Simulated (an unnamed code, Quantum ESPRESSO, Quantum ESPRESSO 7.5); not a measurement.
# Work function of Rh(100), 5 layers, one monolayer of S on top sites

Aim: the work function of each face of Rh(100), 5 layers, one monolayer of S on top sites, and how it moves with functional, pseudopotentials and boundary condition.

Main program and level: Quantum ESPRESSO 7.5; plane-wave DFT, PBE, GBRV ultrasoft pseudopotentials (geometry and cross-check by the unnamed code with PAW datasets; geometry under PBE).

## (1) The structure

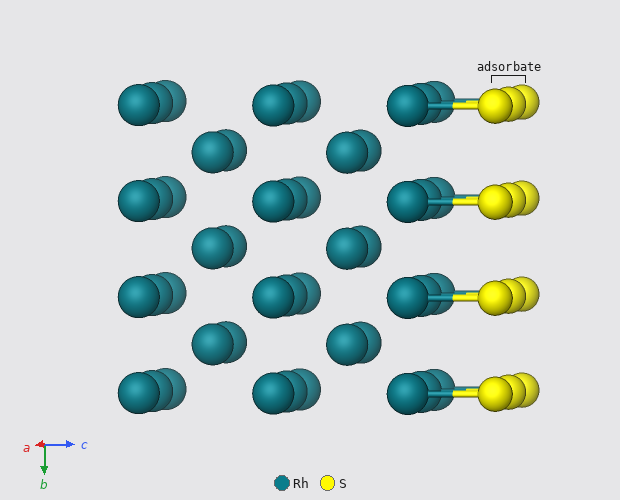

Start, viewed from the side, with the c axis across the page; rhodium blue, sulfur yellow. 2×3×1 cells are drawn. Some periodic images of atoms are drawn too.

The cell holds 6 atoms: 5 Rh and 1 S. Cell: a = 2.687 Å, b = 2.687 Å, c = 26.600 Å, α = 90.0°, β = 90.0°, γ = 90.0°. It derives from Rh. Vacuum lies along c.

Structure file:

```cif
data_structure
_symmetry_space_group_name_H-M 'P 1'
_symmetry_Int_Tables_number 1
_cell_length_a 2.6870
_cell_length_b 2.6870
_cell_length_c 26.6000
_cell_angle_alpha 90.000
_cell_angle_beta 90.000
_cell_angle_gamma 90.000
_cell_volume 192.05
loop_
_atom_site_label
_atom_site_type_symbol
_atom_site_fract_x
_atom_site_fract_y
_atom_site_fract_z
_atom_site_occupancy
Rh1 Rh 0.00000 0.00000 0.31203 1
Rh2 Rh 0.50000 0.50000 0.38346 1
Rh3 Rh 0.00000 0.00000 0.45489 1
Rh4 Rh 0.50000 0.50000 0.52632 1
Rh5 Rh 0.00000 0.00000 0.59774 1
S6 S 0.00000 0.00000 0.69060 1
```

This run has no spin polarisation although its electron count is odd. A spin-polarised state was not tried and may lie lower.

## (2) Geometry from the unnamed code

A relaxation in the unnamed code fixes the structure of this slab for the runs on it.

Contents of input.yaml:

```yaml
crystal:
  lattice:
    - [2.6870057685, 0.0, 0.0]
    - [0.0, 2.6870057685, 0.0]
    - [0.0, 0.0, 26.6]
  atoms:
    - { symbol: Rh, position: [0.0, 0.0, 0.3120300752] }
    - { symbol: Rh, position: [0.5, 0.5, 0.3834586466] }
    - { symbol: Rh, position: [0.0, 0.0, 0.454887218] }
    - { symbol: Rh, position: [0.5, 0.5, 0.5263157895] }
    - { symbol: Rh, position: [0.0, 0.0, 0.5977443609] }
    - { symbol: S, position: [0.0, 0.0, 0.6906015038] }
kpoints:
  mp_grid: { grid: [10, 10, 1] }
hamiltonian:
  xc: pbe
scf:
  occupations: { method: fermi_dirac, width: 0.1 }
  convergence: { dr2_threshold: 1.0e-08 }
efield:
  axis: 3
  dipole_correction: true
  ramp_position: 0.97
  ramp_width: 0.04
relax:
  f_tol: 0.01
  constraints: [{ sites: [0, 1, 2] }]
output:
  write_potential: true
  write_density: true
  volumetric_format: npy
```

Launch:

```console
> dft run input.yaml --threads 4 --pin off --max-ram 8192MiB --backend cpu --events-out ev --progress --plain --runs-dir out
```

Numbers of over 12 decimals in the logs are rounded to 6 here.

The program printed:

```text
Engine: dft, aarch64-unknown-linux-gnu
Pseudopotentials: kind: paw
Pseudopotential: Rh, paw, valence charge 17, recommended cutoff 420 eV (normal), Rh.paw
Pseudopotential: S, paw, valence charge 6, recommended cutoff 420 eV (normal), S.paw
Functional definition: PBE
  parameter kappa = 0.804
  parameter beta = 0.066725
  exchange = pbe_x(kappa = kappa, mu = beta*pi^2/3)
  correlation = pbe_c(beta = beta)
Crystal: 6 atoms, lattice volume = 192.052 Å³
Basis set: ecut = 420 eV, 3797 PW (Γ), exchange–correlation on 36×36×360 points (8 copies of the dense FFT grid, shifted against one another)
Bands: 55, of which v1, the nominal top of the filled ones, is band 46 counted from 1 (45 counted from 0)
Symmetry: 8 space group operations
Space group: P4mm (ITA 99), of the structure as read, at distance tolerance 5.8e-5 Å
k-points: 21 of 100
Non-local potential: Rh, projectors of the file, l = 0: 3, l = 1: 2, l = 2: 2, l = 3: 1
Non-local potential: S, projectors of the file, l = 0: 2, l = 1: 2, l = 2: 2
PAW form: soft (Blöchl's): semilocal exchange-correlation on the pseudo side does not see the compensation charge
PAW one-centre angular grid: Rh, 590 points (default); XC on 64 Gauss nodes
PAW one-centre angular grid: S, 110 points (default); XC on 64 Gauss nodes
Initial density: superposition of atomic densities (neutral atoms: chi_scale 0, normalization atom), corrected by the library's trained network
Initial wavefunctions: pseudopotential atomic-orbital guess
Functional: x = pbe(κ = 0.804, μ = 0.219515), c = pbe(β = 0.066725)
SCF iter   1: F=—  HF=-32915.121257 eV  |F-HF|=—  |Δ(HF+E_count)|=         —  Δρ=2.18e-2  dr2=2.35e1  ethr=1.77e-3  p=0.010 e·Å  D=9.89e-3 V/Å  ΔV_dip=-0.26 eV  dr2_dipole=1.25e1  V_vac-E_F(+/−)=4.68/4.94 eV  ⟨swp⟩=8.8  Hψ=5244  notcnv=0  defer=4
efield: sawtooth ramp at fractional position 0.9700 (set: `efield.ramp_position`, or a place that a band, a saddle search or an elastic batch's reference lends), width 0.0400; the density the first Hamiltonian is built on has a dipole p = 0.010 e·Å; the dipole correction subtracts the counter field D = 9.89e-3 V/Å, which shifts the + side's vacuum level by -0.26 eV against the − side's; the planar-averaged density in the ramp window peaks in size at 8.4e-6 e/Å³
preconditioner: auto → LDOS  [metal: Δε(μ)=0.042 eV  Ē_g=5.797 eV  σ=0.100 eV  W_gap=0.10  n_scr=40 (ndim 8)  ℏωp=19.1 eV  f_vac=0.503  D(μ)=8.18/eV (n_scr^D=74)  β→1.0]
SCF iter   2: F=—  HF=-32914.934197 eV  |F-HF|=—  |Δ(HF+E_count)|=   1.87e-1  Δρ=5.10e-3  dr2=3.79e-1  ethr=1.77e-3  p=-0.016 e·Å  D=-1.50e-2 V/Å  ΔV_dip=0.40 eV  dr2_dipole=1.62e-1  V_vac-E_F(+/−)=5.44/5.04 eV  ⟨swp⟩=2.4  Hψ=1421  notcnv=0  defer=7
SCF iter   3: F=—  HF=-32914.930708 eV  |F-HF|=—  |Δ(HF+E_count)|=   3.49e-3  Δρ=2.27e-3  dr2=2.54e-2  ethr=4.17e-4  p=-0.006 e·Å  D=-5.38e-3 V/Å  ΔV_dip=0.14 eV  dr2_dipole=8.62e-3  V_vac-E_F(+/−)=5.17/5.02 eV  ⟨swp⟩=2.2  Hψ=1693  notcnv=0  defer=7
SCF iter   4: F=—  HF=-32914.928336 eV  |F-HF|=—  |Δ(HF+E_count)|=   2.37e-3  Δρ=4.20e-4  dr2=1.11e-3  ethr=2.80e-5  p=-0.008 e·Å  D=-7.16e-3 V/Å  ΔV_dip=0.19 eV  dr2_dipole=6.88e-5  V_vac-E_F(+/−)=5.24/5.05 eV  ⟨swp⟩=2.0  Hψ=1693  notcnv=0  defer=7
SCF iter   5: F=—  HF=-32914.928554 eV  |F-HF|=—  |Δ(HF+E_count)|=   2.18e-4  Δρ=1.64e-4  dr2=1.89e-4  ethr=1.22e-6  p=-0.007 e·Å  D=-6.56e-3 V/Å  ΔV_dip=0.17 eV  dr2_dipole=2.35e-5  V_vac-E_F(+/−)=5.24/5.06 eV  ⟨swp⟩=2.2  Hψ=1725  notcnv=0  defer=7
SCF iter   6: F=—  HF=-32914.928577 eV  |F-HF|=—  |Δ(HF+E_count)|=   2.33e-5  Δρ=5.16e-5  dr2=1.16e-5  ethr=2.08e-7  p=-0.007 e·Å  D=-6.34e-3 V/Å  ΔV_dip=0.17 eV  dr2_dipole=1.00e-6  V_vac-E_F(+/−)=5.24/5.07 eV  ⟨swp⟩=1.9  Hψ=1453  notcnv=0  defer=7
SCF iter   7: F=—  HF=-32914.928326 eV  |F-HF|=—  |Δ(HF+E_count)|=   2.51e-4  Δρ=1.44e-5  dr2=1.10e-6  ethr=1.27e-8  p=-0.007 e·Å  D=-6.19e-3 V/Å  ΔV_dip=0.16 eV  dr2_dipole=1.78e-7  V_vac-E_F(+/−)=5.24/5.07 eV  ⟨swp⟩=2.0  Hψ=1713  notcnv=0  defer=7
SCF iter   8: F=—  HF=-32914.928325 eV  |F-HF|=—  |Δ(HF+E_count)|=   1.37e-6  Δρ=5.82e-6  dr2=1.05e-7  ethr=1.21e-9  p=-0.007 e·Å  D=-6.14e-3 V/Å  ΔV_dip=0.16 eV  dr2_dipole=6.66e-9  V_vac-E_F(+/−)=5.24/5.07 eV  ⟨swp⟩=2.1  Hψ=1810  notcnv=0  defer=7
SCF iter   9: F=—  HF=-32914.928325 eV  |F-HF|=—  |Δ(HF+E_count)|=   8.08e-8  Δρ=2.29e-6  dr2=2.50e-8  ethr=1.10e-11  p=-0.007 e·Å  D=-6.13e-3 V/Å  ΔV_dip=0.16 eV  dr2_dipole=5.69e-9  V_vac-E_F(+/−)=5.24/5.07 eV  ⟨swp⟩=11.0  Hψ=9020  notcnv=0
SCF iter  10: F=-32914.928325 eV  HF=-32914.928325 eV  |F-HF|=1.55e-8  |Δ(HF+E_count)|=   5.80e-8  Δρ=7.29e-7  dr2=1.82e-9  ethr=1.10e-11  p=-0.006 e·Å  D=-6.12e-3 V/Å  ΔV_dip=0.16 eV  dr2_dipole=1.96e-11  V_vac-E_F(+/−)=5.24/5.07 eV  ⟨swp⟩=9.5  Hψ=7849  notcnv=0
SCF 1 converged in 10 iterations: F = -32914.928325 eV  dr2 = 1.82e-9
  greatest PAW one-centre occupation: 1.000 electrons in one spin orbital (limit 2), on the Rh atom at site 2 (counted from 0), in its partial waves of l = 0
relax step   1: F+E_penalty+E_count = -32914.92832473 eV  Δ(F+E_penalty+E_count) = +0.000e0 eV  max|allowed force component| = 1.301e0 eV/Å  Δτ_max = 0.0000 Å  (10 SCF iters, accepted)
Initial density: handed on by an earlier stage of this run
Initial wavefunctions: those handed on with the density
iter 1 solved again at ethr=1.07e-4 eV; its pass at ethr=3.10e-3 eV (dr2=9.73e-2 eV) is discarded
SCF iter   1: F=—  HF=-32915.128038 eV  |F-HF|=—  |Δ(HF+E_count)|=         —  Δρ=7.15e-3  dr2=1.43e-1  ethr=1.07e-4  p=-0.006 e·Å  D=-6.12e-3 V/Å  ΔV_dip=0.16 eV  dr2_dipole=3.58e-2  V_vac-E_F(+/−)=5.25/5.08 eV  ⟨swp⟩=2.0  Hψ=4489  notcnv=0  defer=7
efield: sawtooth ramp at fractional position 0.9700 (set: `efield.ramp_position`, or a place that a band, a saddle search or an elastic batch's reference lends), width 0.0400; the density the first Hamiltonian is built on has a dipole p = -0.006 e·Å; the dipole correction subtracts the counter field D = -6.12e-3 V/Å, which shifts the + side's vacuum level by +0.16 eV against the − side's; the planar-averaged density in the ramp window peaks in size at 1.0e-6 e/Å³
eigensolver tolerance schedule calibrated: the retry pair's looser diagonalisation under-reported the residual by θ = 0.32 (0.22/decade); ethr = c·dr2/N_el runs at the constant in force after the calibration composes with the one it found (an armed cap, an earlier calibration), c = 2.1e-2
preconditioner: auto → LDOS  [metal: Δε(μ)=0.008 eV  Ē_g=5.903 eV  σ=0.100 eV  W_gap=0.02  n_scr=40 (ndim 8)  ℏωp=19.1 eV  f_vac=0.506  D(μ)=8.39/eV (n_scr^D=74)  β→1.0]
[...]
SCF iter   4: F=—  HF=-32915.140245 eV  |F-HF|=—  |Δ(HF+E_count)|=   8.18e-4  Δρ=3.17e-4  dr2=3.65e-4  ethr=4.05e-6  p=-0.001 e·Å  D=-8.80e-4 V/Å  ΔV_dip=0.02 eV  dr2_dipole=6.70e-5  V_vac-E_F(+/−)=5.10/5.08 eV  ⟨swp⟩=2.5  Hψ=1789  notcnv=0  defer=8
SCF iter   5: F=—  HF=-32915.140200 eV  |F-HF|=—  |Δ(HF+E_count)|=   4.51e-5  Δρ=7.36e-5  dr2=2.12e-5  ethr=4.02e-7  p=-0.001 e·Å  D=-7.13e-4 V/Å  ΔV_dip=0.02 eV  dr2_dipole=1.97e-6  V_vac-E_F(+/−)=5.10/5.08 eV  ⟨swp⟩=2.1  Hψ=1796  notcnv=0  defer=8
SCF iter   6: F=—  HF=-32915.139874 eV  |F-HF|=—  |Δ(HF+E_count)|=   3.26e-4  Δρ=2.29e-5  dr2=1.65e-6  ethr=2.33e-8  p=-0.001 e·Å  D=-6.80e-4 V/Å  ΔV_dip=0.02 eV  dr2_dipole=1.58e-7  V_vac-E_F(+/−)=5.10/5.08 eV  ⟨swp⟩=2.2  Hψ=1953  notcnv=0  defer=8
SCF iter   7: F=—  HF=-32915.139871 eV  |F-HF|=—  |Δ(HF+E_count)|=   3.07e-6  Δρ=8.36e-6  dr2=3.63e-7  ethr=1.81e-9  p=-0.001 e·Å  D=-6.56e-4 V/Å  ΔV_dip=0.02 eV  dr2_dipole=5.34e-8  V_vac-E_F(+/−)=5.10/5.08 eV  ⟨swp⟩=2.6  Hψ=1866  notcnv=0  defer=8
SCF iter   8: F=—  HF=-32915.139871 eV  |F-HF|=—  |Δ(HF+E_count)|=   1.65e-7  Δρ=2.39e-6  dr2=3.78e-8  ethr=3.99e-10  p=-0.001 e·Å  D=-6.46e-4 V/Å  ΔV_dip=0.02 eV  dr2_dipole=4.05e-9  V_vac-E_F(+/−)=5.10/5.08 eV  ⟨swp⟩=1.2  Hψ=1173  notcnv=0  defer=8
SCF iter   9: F=-32915.139871 eV  HF=-32915.139871 eV  |F-HF|=7.93e-9  |Δ(HF+E_count)|=   2.73e-8  Δρ=9.77e-7  dr2=4.63e-9  ethr=1.10e-11  p=-0.001 e·Å  D=-6.44e-4 V/Å  ΔV_dip=0.02 eV  dr2_dipole=2.88e-10  V_vac-E_F(+/−)=5.10/5.08 eV  ⟨swp⟩=9.9  Hψ=8055  notcnv=0
SCF 3 converged in 9 iterations: F = -32915.139871 eV  dr2 = 4.63e-9
relax step   3: F+E_penalty+E_count = -32915.13987118 eV  Δ(F+E_penalty+E_count) = -1.899e-2 eV  max|allowed force component| = 2.730e-1 eV/Å  Δτ_max = 0.0937 Å  (9 SCF iters, accepted)
[...]
relax step   4: F+E_penalty+E_count = -32915.14389212 eV  Δ(F+E_penalty+E_count) = -4.021e-3 eV  max|allowed force component| = 1.781e-2 eV/Å  Δτ_max = 0.0428 Å  (8 SCF iters, accepted)
SCF iter   1: F=—  HF=-32915.144234 eV  |F-HF|=—  |Δ(HF+E_count)|=         —  Δρ=3.49e-4  dr2=1.90e-4  ethr=1.12e-6  p=-0.001 e·Å  D=-9.41e-4 V/Å  ΔV_dip=0.03 eV  dr2_dipole=4.24e-5  V_vac-E_F(+/−)=5.11/5.08 eV  ⟨swp⟩=3.1  Hψ=2548  notcnv=0  defer=8
efield: sawtooth ramp at fractional position 0.9700 (set: `efield.ramp_position`, or a place that a band, a saddle search or an elastic batch's reference lends), width 0.0400; the density the first Hamiltonian is built on has a dipole p = -0.001 e·Å; the dipole correction subtracts the counter field D = -9.41e-4 V/Å, which shifts the + side's vacuum level by +0.03 eV against the − side's; the planar-averaged density in the ramp window peaks in size at 3.7e-6 e/Å³
preconditioner: auto → LDOS  [metal: Δε(μ)=0.005 eV  Ē_g=5.926 eV  σ=0.100 eV  W_gap=0.01  n_scr=40 (ndim 8)  ℏωp=19.1 eV  f_vac=0.509  D(μ)=8.44/eV (n_scr^D=74)  β→1.0]
SCF iter   2: F=—  HF=-32915.144230 eV  |F-HF|=—  |Δ(HF+E_count)|=   4.22e-6  Δρ=9.41e-5  dr2=2.17e-5  ethr=2.08e-7  p=-0.001 e·Å  D=-9.24e-4 V/Å  ΔV_dip=0.02 eV  dr2_dipole=2.59e-6  V_vac-E_F(+/−)=5.11/5.08 eV  ⟨swp⟩=2.1  Hψ=1903  notcnv=0  defer=8
SCF iter   3: F=—  HF=-32915.143937 eV  |F-HF|=—  |Δ(HF+E_count)|=   2.92e-4  Δρ=7.28e-5  dr2=9.49e-6  ethr=2.39e-8  p=-0.001 e·Å  D=-9.16e-4 V/Å  ΔV_dip=0.02 eV  dr2_dipole=2.02e-7  V_vac-E_F(+/−)=5.11/5.08 eV  ⟨swp⟩=2.5  Hψ=2022  notcnv=0  defer=8
SCF iter   4: F=—  HF=-32915.143936 eV  |F-HF|=—  |Δ(HF+E_count)|=   1.87e-6  Δρ=9.79e-6  dr2=5.58e-7  ethr=1.04e-8  p=-0.001 e·Å  D=-9.15e-4 V/Å  ΔV_dip=0.02 eV  dr2_dipole=3.18e-9  V_vac-E_F(+/−)=5.11/5.08 eV  ⟨swp⟩=2.9  Hψ=2262  notcnv=0  defer=8
SCF iter   5: F=—  HF=-32915.143936 eV  |F-HF|=—  |Δ(HF+E_count)|=   1.98e-8  Δρ=2.85e-6  dr2=4.32e-8  ethr=6.13e-10  p=-0.001 e·Å  D=-9.23e-4 V/Å  ΔV_dip=0.02 eV  dr2_dipole=3.37e-9  V_vac-E_F(+/−)=5.11/5.08 eV  ⟨swp⟩=2.5  Hψ=1913  notcnv=0  defer=8
SCF iter   6: F=-32915.143936 eV  HF=-32915.143936 eV  |F-HF|=3.61e-9  |Δ(HF+E_count)|=   4.13e-8  Δρ=1.00e-6  dr2=5.24e-9  ethr=1.10e-11  p=-0.001 e·Å  D=-9.24e-4 V/Å  ΔV_dip=0.02 eV  dr2_dipole=2.16e-10  V_vac-E_F(+/−)=5.11/5.08 eV  ⟨swp⟩=9.9  Hψ=8190  notcnv=0
SCF 5 converged in 6 iterations: F = -32915.143936 eV  dr2 = 5.24e-9
relax step   5: F+E_penalty+E_count = -32915.14393563 eV  Δ(F+E_penalty+E_count) = -4.351e-5 eV  max|allowed force component| = 2.566e-3 eV/Å  Δτ_max = 0.0055 Å  (6 SCF iters, accepted)
NSCF: frozen V_eff on 21 k-points
the band table was solved once a step of the walk had ended and its energy, with any forces and stress, was formed, with the checks that follow a solve (5504 applications of the Hamiltonian). They found nothing against the state; the energy, forces and stress were not computed again (output.eigenvalues in the input reference)
WARN: The output density's exchange-correlation potential varies sharply where the density is thin. Do not read a vacuum level from v_tot or v_xc, or from such a field of the output density. On a cell that repeats whose density bears no net charge and no dipole along the vacuum's axis use v_es (v_loc + v_h of the components); under efield.dipole_correction with no amplitude use v_es + v_field, which holds any externa [...]
SCF converged after 6 iterations
Free energy (F): -32915.143936 eV
Harris-Foulkes:  -32915.143936 eV  (|F-HF|=3.61e-9)
Internal energy: -32914.869245 eV  (E = F + TS)
E sigma→0 (E₀):  -32915.006590 eV
Entropy (-TS):   -0.274691 eV (-45.782 meV/atom)
Fermi energy:    5.883826 eV
Dipole field:    D = -0.000945 V/Å  (p = -0.001003 e·Å, saw-weighted, corrected)
Work function:   Φ+ = 5.1070 eV   Φ− = 5.0819 eV
Levels:          The Fermi level and band energies are counted from a zero that moves with the ramp; work functions are not
--- Per-component energies (eV) ---
  E_band       = -1811.874593
  E_kinetic    = 2968.225296
  E_local      = -176479.313815  (includes V_loc(G=0)·N_el)
  E_nonlocal   = 1805.054459
  E_hartree    = 86365.867321
  E_xc         = -1203.013690
  E_vxc        = -1475.387205  (∫ρ·V_xc dr)
  E_paw        = -18535.820972  (= ΣΔE_a)
  E_vpaw       = -1362.137516  (= ΣTr[D̂ρ^β])
  E_aug_tail   = 0.004279  (compensation charges beyond the density's cutoff)
  E_efield     = 0.000000  (sawtooth field / dipole correction)
  E_vefield    = -0.043793  (∫n·V_field dr)
  E_ewald      = 72164.127876
  E_smearing   = -0.274691  (= −TS)
  E_closure    = 0.000000  (closes the sum)
  Σ components = -32915.143936   (vs F -32915.143936, Δ=0.00e0)
--- Forces (eV/Å), atoms counted from 1 ---
  atom   1  Rh     0.00000000     0.00000000     0.27131485
  atom   2  Rh     0.00000000     0.00000000    -0.50769110
  atom   3  Rh     0.00000000     0.00000000     0.23497047
  atom   4  Rh    -0.00000000     0.00000000     0.00028380
  atom   5  Rh    -0.00000000     0.00000000     0.00256579
  atom   6  S     -0.00000000     0.00000000    -0.00144702
  max |Σ_I F_I| component: 3.21e-6 eV/Å
--- Band table (eV; the first three rows and the last of 21) ---
  k-point 0: bands = [... 42 lower, 5.5077, 5.7545, 5.7545, 5.9424, 6.1804, 6.3351, 6.5005, 6.5955, ... 5 higher]
  k-point 1: bands = [... 42 lower, 5.3527, 5.3980, 5.5703, 5.7829, 6.0456, 6.1599, 6.3594, 6.6830, ... 5 higher]
  k-point 2: bands = [... 42 lower, 5.0402, 5.0681, 5.3339, 5.3747, 5.7623, 5.9529, 6.4183, 6.4206, ... 5 higher]
  k-point 20: bands = [... 42 lower, 6.1486, 6.9078, 6.9216, 7.0215, 7.2526, 7.4347, 8.0583, 10.1612, ... 5 higher]
--- Relaxed structure (5 steps of the walk, 5 accepted, 0 SCFs on fresh bases) ---
  F+E_penalty+E_count = -32915.14393563 eV   max|allowed force component| = 2.566e-3 eV/Å
  atoms:
    - { symbol: Rh, position: [0.0, 0.0, 0.312030] }
    - { symbol: Rh, position: [0.5, 0.5, 0.3834586466] }
    - { symbol: Rh, position: [0.0, 0.0, 0.454887218] }
    - { symbol: Rh, position: [0.5, 0.5, 0.527837] }
    - { symbol: Rh, position: [0, 0.0, 0.600799] }
    - { symbol: S, position: [0, 0.0, 0.683995] }
```

Elapsed: 26 s, on 4 threads of Arm Neoverse V2, shared host; peak memory 0.57 GiB; 98 s of CPU time.

Relaxation path:

```csv
step,energy less that of the first step (eV),largest force component (eV/Å)
1,0.0000,1.3012
2,-0.1926,0.6320
3,-0.2115,0.2730
4,-0.2156,0.0178
5,-0.2156,0.0026
```

Forces are held to the 8 operations that the run works with; a distortion that breaks them can't arise in this run.

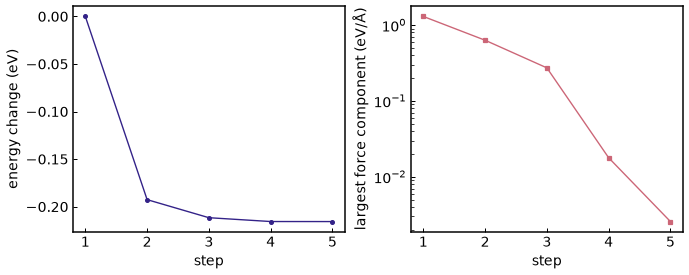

Energy and largest force along the relaxation.

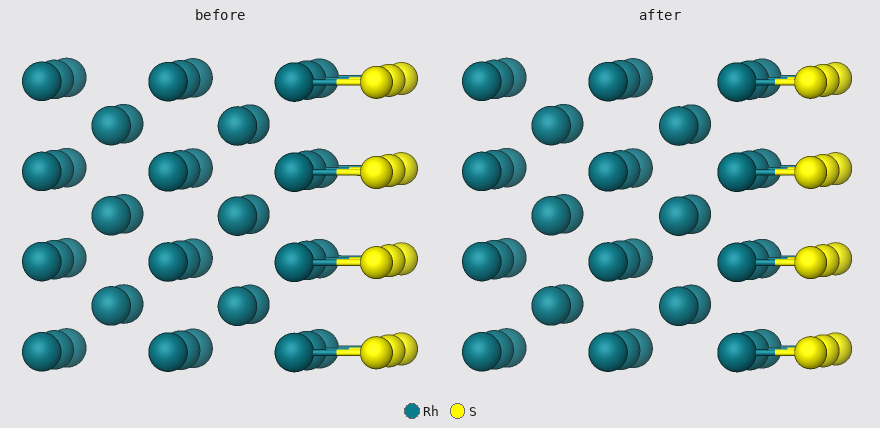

Before and after, at one scale.

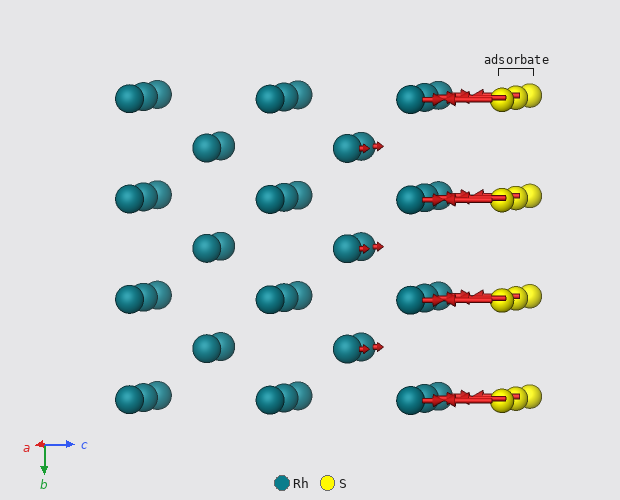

Displacements in the relaxation, exaggerated; the longest in the cell stands for 0.18 Å. 2×3×1 cells are drawn. Some periodic images of atoms are drawn too.

The atoms that moved most (Å):

```csv
atom,dx,dy,dz,length
S6,0.000,0.000,-0.176,0.176
Rh5,0.000,0.000,0.081,0.081
Rh4,0.000,0.000,0.040,0.040
```

The relaxed structure:

```cif
data_structure
_symmetry_space_group_name_H-M 'P 1'
_symmetry_Int_Tables_number 1
_cell_length_a 2.6870
_cell_length_b 2.6870
_cell_length_c 26.6000
_cell_angle_alpha 90.000
_cell_angle_beta 90.000
_cell_angle_gamma 90.000
_cell_volume 192.05
loop_
_atom_site_label
_atom_site_type_symbol
_atom_site_fract_x
_atom_site_fract_y
_atom_site_fract_z
_atom_site_occupancy
Rh1 Rh 0.00000 0.00000 0.31203 1
Rh2 Rh 0.50000 0.50000 0.38346 1
Rh3 Rh 0.00000 0.00000 0.45489 1
Rh4 Rh 0.50000 0.50000 0.52784 1
Rh5 Rh 0.00000 0.00000 0.60080 1
S6 S 0.00000 0.00000 0.68400 1
```

The relaxation lowers the energy by 36 meV an atom. Held were the atoms numbered 1, 2 and 3; the forces quoted are those on the free ones.

This step gave:

* free energy: -32915.1439 eV
* energy at zero smearing: -32915.0066 eV
* smearing term TS: 0.2747 eV
* Fermi energy: 5.884 eV
* symmetry operations: 8
* work function of the upper face: 5.107 eV
* work function of the lower face: 5.082 eV
* dipole along the normal: -0.001003 e·Å

(Continued in part 2 of 5.)

[Logs are printed without paths, hosts, clocks, repeated set-up lines and the standing remarks that a program may print on its own settings, such as how far it seeks lower states.]

[Hosts, paths, dates, database ids (printed as entryN), source tags and the programs' standing remarks are cut or masked in the printed files.]

[Maps of the electrostatic potential energy from the unnamed code leave out the sawtooth potential of an applied field or a dipole correction, so their vacuum need not be flat; planar profiles and work functions include it.]
